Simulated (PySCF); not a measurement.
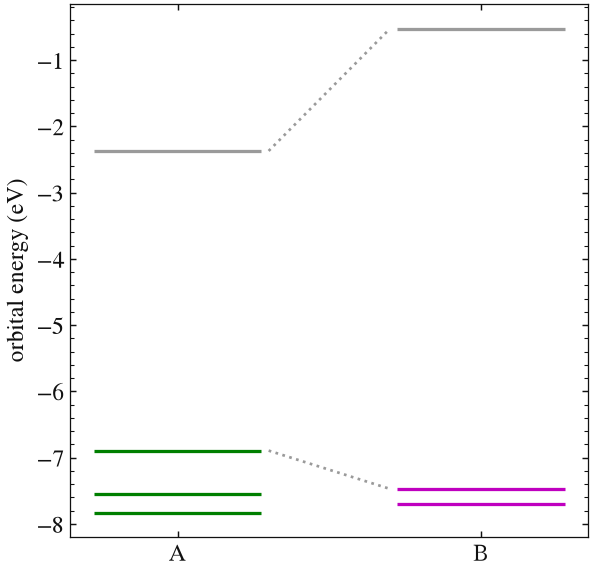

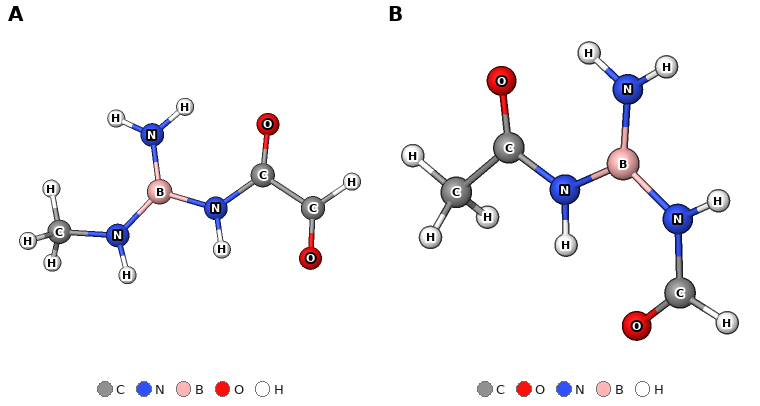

Related molecules: A is C₃H₈BN₃O₂, SMILES CNB(N)NC(=O)C=O; B is C₃H₈BN₃O₂, SMILES CC(=O)NB(N)NC=O. Frontier orbital energies, PBE0/def2-SVPD with PySCF, at a GFN2-xTB geometry (no frequency check); drawn are at most three filled levels and, in grey, the LUMO with any level within 0.03 eV of it; dotted lines join the HOMOs and the LUMOs.

What does the change do to the frontier levels?

Answer. From A to B the HOMO falls by 0.58 eV and the LUMO rises by 1.84 eV, so the separation goes from 4.52 to 6.94 eV.

Caveats, for all or some of the runs: one conformer of a flexible molecule; the tight-binding geometry is rougher than a DFT one and adds to the error.

Time and hardware: of two timed runs behind this (TDDFT PBE0/def2-SVPD; inputs of 17 atoms), the shorter took 97 s of wall time and the longer 98 s, on one thread of Arm Neoverse N1. The hosts were shared with other jobs.
